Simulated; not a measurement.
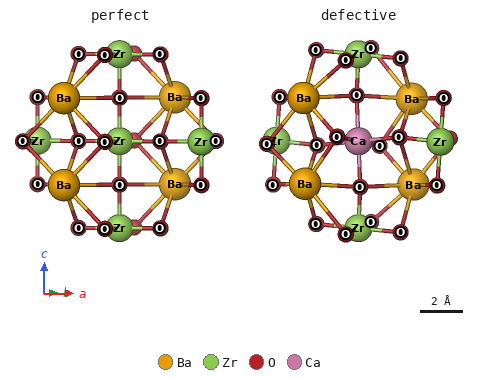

Left: perfect BaZrO₃. Right: the same region with one point defect, after relaxing the atoms in a supercell of 40 sites. A ball-and-stick model of the atoms within 5.4 Å of one point, in a slice 5.0 Å thick across the line of sight, seen from a free direction.

All numbers below come from DFT, PBEsol, PAW, plane waves. Settings: plane-wave cutoff 420 eV; k-point mesh 1 × 1 × 1; mesh shifted by (0.25, 0.25, 0.25); no spin polarisation. Fermi-Dirac smearing of 0.01 eV. A uniform background neutralises the charged cell. The axes drawn are those of the host's conventional cell.

Which defect is it?

A zirconium atom is replaced by calcium.

The charge state of the cell is −2.

How does the lattice respond?

In the host the Zr atom has 6 O at 2.09 Å; the Ca atom ends with 6 O at 2.22 to 2.24 Å. Of the host's atoms, an oxygen atom moves furthest from its site, by 0.41 Å.

Limits of the set-up: the periodic images lie only 8.4 Å apart, so the values are limited by the cell's size; the cell is charged, on a uniform background, and energies carry no finite-size correction.

A run of the PBEsol relaxation behind this (40 atoms in its input) took 23 s of wall time on 7 threads of Arm Neoverse V2. The command was `dft run in.yaml --threads 7 --pin off --max-ram 13300MiB --runs-dir r --events-out ev --progress --plain`. The machine was shared, so the time is rough. The program was a development build.
